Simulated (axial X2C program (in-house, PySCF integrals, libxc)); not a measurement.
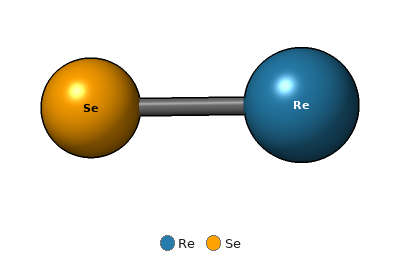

Figure 1. The molecule at the reference distance of 2.230 Å.

# Run report: ReSe⁺, relativistic diatomic calculation

- system: ReSe⁺, single determinant with Ω = 3 (not the lowest found).
- method: PBE0, two-component X2C with atomic mean-field Coulomb and Gaunt terms, Re dyall-cv3z, Se dyall-cv3z (cores contracted) (axial X2C program (in-house, PySCF integrals, libxc))

The input:
```
{"zs": [75, 34], "q": 1, "bas": ["dyall-cv3z", "dyall-cv3z"], "levels": ["PBE0", "HF", "LDA"], "cc": true, "r0": 2.26, "thr": -2.0, "nmax": 90, "npts": 10, "nst": 2, "ntry": 6}
```

The line is the task of a batch: nuclear charges, charge, bases, the levels to run, a first guess of the distance and further settings. This report covers PBE0 with spin-orbit coupling. The log is that of the reference distance 2.23 Å.

The run was one of a batch that the task file lists, launched with:
```bash
python <driver script> task.json out
```

Log:
```
two-component X2C + atomic mean field  PBE0
basis functions 287  fitting functions 1481  grid points 5799
iter        total energy     max residual
   1     -19118.866519858     1.66e+01
   2     -19121.453027302     2.09e-02
   3     -19121.448760808     2.71e-02
   4     -19121.464420754     4.21e-03
   5     -19121.464592581     2.38e-03
   6     -19121.464709062     1.78e-03
   7     -19121.464804609     4.90e-04
   8     -19121.464812521     1.46e-04
   9     -19121.464814124     7.93e-05
  10     -19121.464815139     3.29e-05
  11     -19121.464815283     1.16e-05
  12     -19121.464815308     6.17e-06
  13     -19121.464815313     4.07e-06
  14     -19121.464815315     2.21e-06
  15     -19121.464815316     5.92e-07
converged
one-electron -27442.83221863  Coulomb 8156.48563798  exact exchange -104.47385659  xc functional -320.17124135  nuclear repulsion 605.11295419  atomic mean-field constant -15.58609092
```

The points of the curve:

| R (Å) | E (hartree) | dipole (D; origin at the first atom, positive when the second is positive) | highest filled (eV) | lowest empty (eV) |
| --- | --- | --- | --- | --- |
| 2.096 | −19121.457700 | 1.02 | −11.81 | −10.12 |
| 2.163 | −19121.463452 | 0.98 | −11.87 | −10.19 |
| 2.230 | −19121.464815 | 0.97 | −11.90 | −10.22 |
| 2.308 | −19121.462674 | 0.97 | −11.92 | −10.19 |
| 2.386 | −19121.457941 | 0.97 | −11.91 | −10.13 |

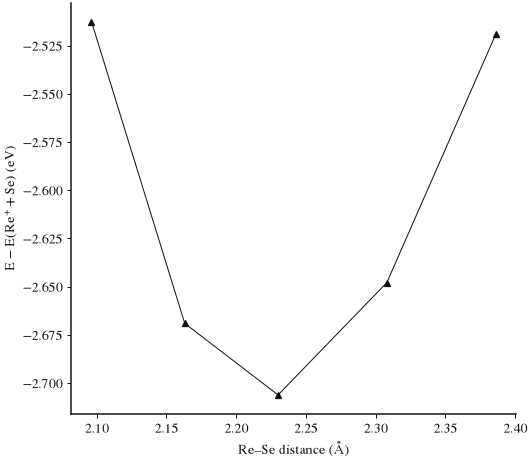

Figure 2. Energy at 5 bond lengths, for one set of occupations held fixed; the line joins the points. A polynomial of degree 3 through 5 points gives rₑ = 2.223 Å, ωₑ = 304.3 cm⁻¹ and Bₑ = 0.06095 cm⁻¹. The minimum lies 2.71 eV below Re⁺ + Se, each computed as one determinant at the same level.

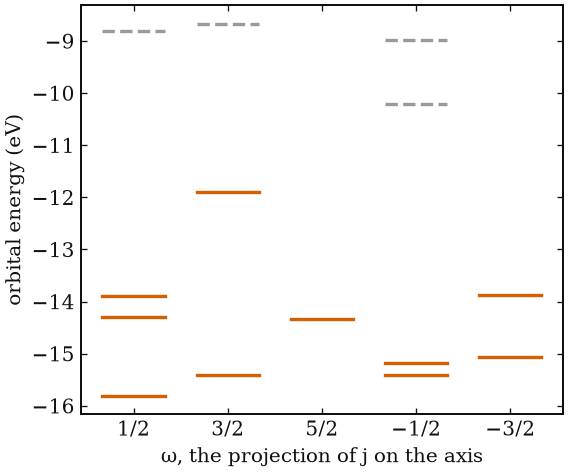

Figure 3. Orbital energies near the frontier at 2.23 Å, filled (solid) and empty (dashed). The highest filled spinor (3/2; 55 % Se p, 27 % Re d) lies at −11.90 eV, the lowest empty one (−1/2; 56 % Se p, 21 % Re d) at −10.22 eV.

Summary:

- outcome: converged
- bond length rₑ: 2.223 Å
- ωₑ: 304.3 cm⁻¹
- energy at the minimum: −19121.46484 hartree
- depth below the fragments: 2.71 eV
- hardware: 1 CPU thread, shared host
- wall time: 26 s

Notes:

Limits: 5 of the 10 points asked for were kept.
